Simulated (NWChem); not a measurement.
## Energy and gradient calculation of CH₄Cl₂GeS

The run: energy and gradient calculation of CH₄Cl₂GeS, SMILES [CH3][Ge]([SH])([Cl])[Cl]. Method and program: HF/def2-SVPD, RHF (NWChem 7.3.0).

The geometry comes from this level: PBE0-D4/def2-TZVP.

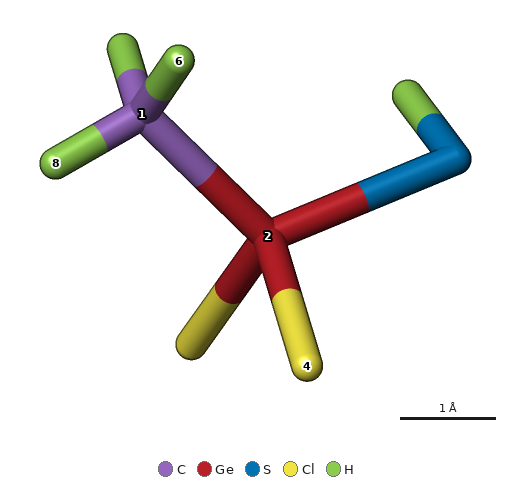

The structure (stick view, seen at a tilt; atoms are numbered from 1 in the order of the input). Sticks mark near contacts.

Key numbers:

```csv
quantity,value
outcome,converged
total energy,−3431.544423 hartree
basis functions,171
largest force,0.419 eV/Å
hardware,"1 thread of Intel Xeon (Granite Rapids), 16 GiB of memory available, shared host"
wall time,1.9 min
peak memory,0.1 GiB
```

Input file:
```
start struct
title "CH4Cl2GeS gradient"
memory 2200 mb

geometry noautosym nocenter noautoz
   C       -1.271400      -0.195300       0.101300
   Ge       0.540600       0.212500      -0.429700
   S        2.123600      -0.946300       0.577100
   Cl       0.805300      -0.208500      -2.513800
   Cl       0.874000       2.316100      -0.129900
   H       -1.465700      -1.252600      -0.077600
   H       -1.396200       0.029500       1.160800
   H       -1.958100       0.415000      -0.485000
   H        1.836400      -0.416500       1.779500
end

basis spherical bse
   * library def2-SVPD
end

scf
   singlet
   rhf
   thresh 1e-08
   maxiter 80
   print low
end

task scf gradient
```

Launched with:
```bash
nwchem struct.nw > struct.out
```

The program's output:
```
Northwest Computational Chemistry Package (NWChem) 7.3.0
             --------------------------------------------------------

           Job information
           ---------------

    nwchem branch   = 7.3.0
    use scalapack   = T
    input           = struct.nw
    prefix          = struct.
    data base       = ./struct.db
    status          = startup
    nproc           =        1

           Memory information
           ------------------

    heap     =     72089598 doubles =      550.0 Mbytes
    stack    =     72089595 doubles =      550.0 Mbytes
    global   =    144179200 doubles =     1100.0 Mbytes (distinct from heap & stack)
    total    =    288358393 doubles =     2200.0 Mbytes
    verify   = yes
    hardfail = no

           Directory information
           ---------------------

  0 permanent = .
  0 scratch   = .

                                NWChem Input Module
                                -------------------

                                CH4Cl2GeS gradient
                                ------------------

 Scaling coordinates for geometry "geometry" by  1.889725989
 (inverse scale =  0.529177249)

                             Geometry "geometry" -> ""
                             -------------------------

 Output coordinates in angstroms (scale by  1.889725989 to convert to a.u.)

  No.       Tag          Charge          X              Y              Z
 ---- ---------------- ---------- -------------- -------------- --------------
    1 C                    6.0000    -1.27140000    -0.19530000     0.10130000
    2 Ge                  32.0000     0.54060000     0.21250000    -0.42970000
    3 S                   16.0000     2.12360000    -0.94630000     0.57710000
    4 Cl                  17.0000     0.80530000    -0.20850000    -2.51380000
    5 Cl                  17.0000     0.87400000     2.31610000    -0.12990000
    6 H                    1.0000    -1.46570000    -1.25260000    -0.07760000
    7 H                    1.0000    -1.39620000     0.02950000     1.16080000
    8 H                    1.0000    -1.95810000     0.41500000    -0.48500000
    9 H                    1.0000     1.83640000    -0.41650000     1.77950000

      Atomic Mass
      -----------

      C                 12.000000
      Ge                73.921900
      S                 31.972070
      Cl                34.968850
      H                  1.007825

 Effective nuclear repulsion energy (a.u.)     686.4748044699

            Nuclear Dipole moment (a.u.)
            ----------------------------
        X                 Y               Z
 ---------------- ---------------- ----------------
   130.7934158750    47.4170045054   -87.8235035385

            XYZ format geometry
            -------------------
     9
 geometry
 C                    -1.27140000    -0.19530000     0.10130000
 Ge                    0.54060000     0.21250000    -0.42970000
 S                     2.12360000    -0.94630000     0.57710000
 Cl                    0.80530000    -0.20850000    -2.51380000
 Cl                    0.87400000     2.31610000    -0.12990000
 H                    -1.46570000    -1.25260000    -0.07760000
 H                    -1.39620000     0.02950000     1.16080000
 H                    -1.95810000     0.41500000    -0.48500000
 H                     1.83640000    -0.41650000     1.77950000

 ==============================================================================
                                internuclear distances
 ------------------------------------------------------------------------------
       center one      |      center two      | atomic units |  angstroms
 ------------------------------------------------------------------------------
    2 Ge               |   1 C                |     3.65045  |     1.93174
    3 S                |   2 Ge               |     4.16699  |     2.20507
    4 Cl               |   2 Ge               |     4.04895  |     2.14261
    5 Cl               |   2 Ge               |     4.06452  |     2.15085
    6 H                |   1 C                |     2.05940  |     1.08979
    7 H                |   1 C                |     2.06028  |     1.09025
    8 H                |   1 C                |     2.05952  |     1.08985
    9 H                |   3 S                |     2.54162  |     1.34497
 ------------------------------------------------------------------------------
                         number of included internuclear distances:          8
 ==============================================================================

 ==============================================================================
                                 internuclear angles
 ------------------------------------------------------------------------------
        center 1       |       center 2       |       center 3       |  degrees
 ------------------------------------------------------------------------------
    2 Ge               |   1 C                |   6 H                |   109.08
    2 Ge               |   1 C                |   7 H                |   109.33
    2 Ge               |   1 C                |   8 H                |   108.96
    6 H                |   1 C                |   7 H                |   109.83
    6 H                |   1 C                |   8 H                |   110.04
    7 H                |   1 C                |   8 H                |   109.58
    1 C                |   2 Ge               |   3 S                |   115.91
    1 C                |   2 Ge               |   4 Cl               |   109.99
    1 C                |   2 Ge               |   5 Cl               |   108.27
    3 S                |   2 Ge               |   4 Cl               |   104.61
    3 S                |   2 Ge               |   5 Cl               |   109.82
    4 Cl               |   2 Ge               |   5 Cl               |   107.98
    2 Ge               |   3 S                |   9 H                |    92.74
 ------------------------------------------------------------------------------
                            number of included internuclear angles:         13
 ==============================================================================

 Summary of "ao basis" -> "" (spherical)
 ------------------------------------------------------------------------------
       Tag                 Description            Shells   Functions and Types
 ---------------- ------------------------------  ------  ---------------------
 *                         def2-SVPD                  on all atoms

                      Basis "ao basis" -> "ao basis" (spherical)
                      -----
  [basis functions not shown]

 Summary of "ao basis" -> "ao basis" (spherical)
 ------------------------------------------------------------------------------
       Tag                 Description            Shells   Functions and Types
 ---------------- ------------------------------  ------  ---------------------
 C                         def2-SVPD                 8       20   4s2p2d
 Ge                        def2-SVPD                14       38   6s4p4d
 S                         def2-SVPD                11       27   5s4p2d
 Cl                        def2-SVPD                11       27   5s4p2d
 H                         def2-SVPD                 4        8   2s2p

                                 NWChem SCF Module
                                 -----------------

                                CH4Cl2GeS gradient

  ao basis        = "ao basis"
  functions       =   171
  atoms           =     9
  closed shells   =    46
  open shells     =     0
  charge          =   0.00
  wavefunction    = RHF
  input vectors   = atomic
  output vectors  = ./struct.movecs
  use symmetry    = F
  symmetry adapt  = F

 Forming initial guess at       0.1s

 Starting SCF solution at       1.3s

       Final RHF  results
       ------------------

         Total SCF energy =  -3431.544422927148
      One-electron energy =  -6136.579576749366
      Two-electron energy =   2018.560349352278
 Nuclear repulsion energy =    686.474804469941

        Time for solution =     87.0s

                              NWChem Gradients Module
                              -----------------------

                         RHF ENERGY GRADIENTS

    atom               coordinates                        gradient
                 x          y          z           x          y          z
   1 C      -2.402598  -0.369063   0.191429   -0.001108  -0.000089   0.000075
   2 Ge      1.021586   0.401567  -0.812015    0.003640   0.003805  -0.002039
   3 S       4.013022  -1.788248   1.090561   -0.000067  -0.001545  -0.006252
   4 Cl      1.521796  -0.394008  -4.750393   -0.000811   0.001077   0.008042
   5 Cl      1.651621   4.376794  -0.245475   -0.001432  -0.006820  -0.000907
   6 H      -2.769771  -2.367071  -0.146643    0.001022  -0.000609  -0.000465
   7 H      -2.638435   0.055747   2.193594    0.001108   0.000442   0.000478
   8 H      -3.700272   0.784236  -0.916517    0.000568   0.000746  -0.000807
   9 H       3.470293  -0.787071   3.362767   -0.002919   0.002994   0.001875

 Task  times  cpu:      114.1s     wall:      114.1s
 Total times  cpu:      114.1s     wall:      114.1s
```
